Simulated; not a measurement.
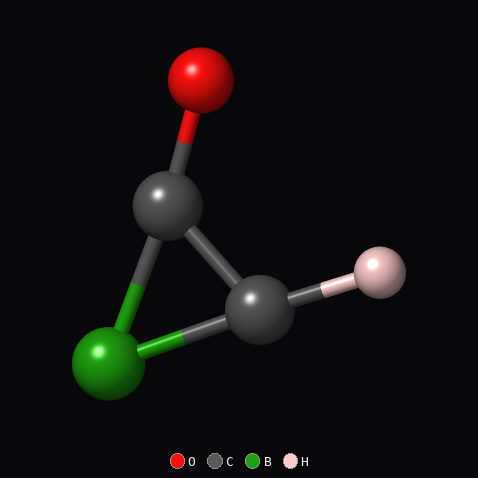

The structure as it stands in the input.

Input:

```yaml
crystal:
  periodic: [false, false, false]
  atoms:
    - {symbol: O, position_ang: [-1.129496, -0.665922, 0.286279]}
    - {symbol: C, position_ang: [-0.120739, -0.418330, 0.375044]}
    - {symbol: B, position_ang: [1.203712, -0.194531, 0.592092]}
    - {symbol: C, position_ang: [0.344074, 0.396501, -0.279344]}
    - {symbol: H, position_ang: [-0.297551, 0.882282, -0.974071]}
basis:
  gaussian: {orbitals: def2-SVP}
hamiltonian: {xc: pbe, dispersion: d4}
relax: {f_tol: 0.03, max_steps: 250}
```

It was started with:

```sh
dft run in.yaml --threads 2 --pin off --events-out ev --progress --plain --max-ram 4352MiB
```

Output (its end):

```
mean field -4800.73192314 eV, -176.4236441225 hartree, gradient 1.3e-5 eV, S^2 0.000000; 1 other end points of the search recorded, 0 dependent functions left out
the calculation of the forces begins
reference -4800.73194716 eV, -176.4236450052 hartree; 13, 13 occupied and 48, 48 virtual orbitals, 671 factors
Total energy: -4800.81495702 eV, -176.4266955614 hartree
Atom 0 at    -1.347026    -1.005511     0.551105 Å, force    -0.014908    -0.009442     0.004442 eV/Å
Atom 1 at    -0.243191    -0.568136     0.483095 Å, force     0.004050     0.013500    -0.012082 eV/Å
Atom 2 at     1.179361    -0.150077     0.539906 Å, force     0.016515     0.007071    -0.001521 eV/Å
Atom 3 at     0.459421     0.561786    -0.405100 Å, force    -0.015472    -0.010613     0.005382 eV/Å
Atom 4 at    -0.048564     1.161939    -1.169006 Å, force     0.009815    -0.000516     0.003778 eV/Å
Dipole moment:     0.106209     0.262998    -0.225742 e Å
```

Run time: the run behind this (5 atoms in its input) took 5.5 s of wall time on 2 threads of Arm Neoverse V2. The host was shared, so the time is rough. The program was a development build.
